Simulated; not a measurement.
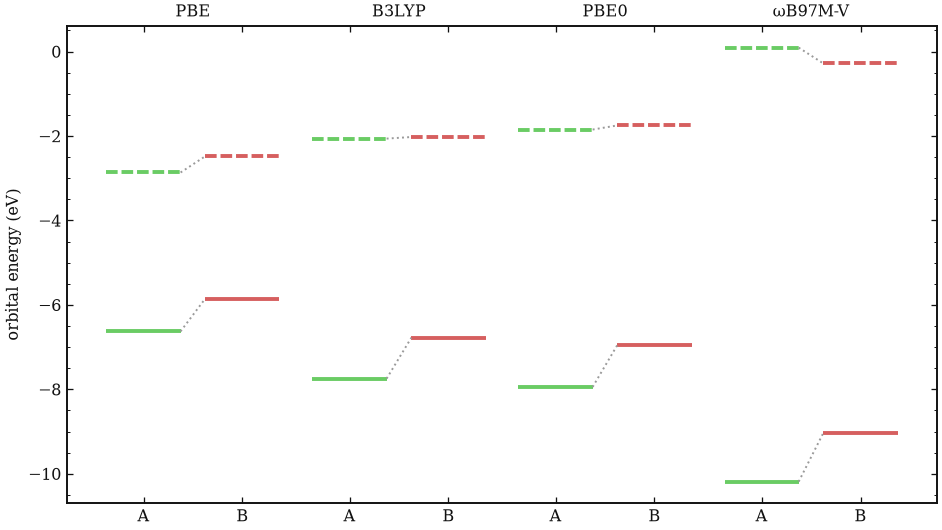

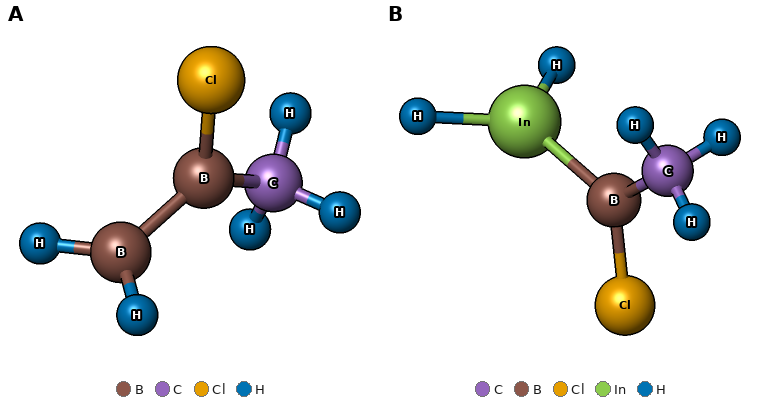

One change: A, CH₅B₂Cl (SMILES BB(C)Cl), becomes B, CH₅BClIn (SMILES C[B](Cl)[InH2]). BH₂ on B is replaced by InH₂. HOMO (solid) and LUMO (dashed) computed in def2-TZVPP at PBE0-D4/def2-TZVP geometries, both minima by their frequencies, gas phase. Empty levels above zero depend strongly on the basis.

> What does the change do to HOMO and LUMO?

PBE: the HOMO rises by 0.78 eV, the LUMO rises by 0.39 eV, and the separation goes from 3.76 to 3.37 eV. B3LYP: the HOMO rises by 0.97 eV, the LUMO rises by 0.04 eV, and the separation goes from 5.69 to 4.75 eV. PBE0: the HOMO rises by 0.99 eV, the LUMO rises by 0.10 eV, and the separation goes from 6.10 to 5.20 eV. ωB97M-V: the HOMO rises by 1.16 eV, the LUMO falls by 0.38 eV, and the separation goes from 10.28 to 8.75 eV.

> Do the functionals agree on the effect?

Not on every direction; the HOMO shift lies between 0.78 and 1.16 eV and the LUMO shift between −0.38 and 0.39 eV, while the separations themselves differ by up to 6.5 eV between functionals.

Note: core potentials past krypton; spin-orbit coupling is left out, and with In it can shift these values.
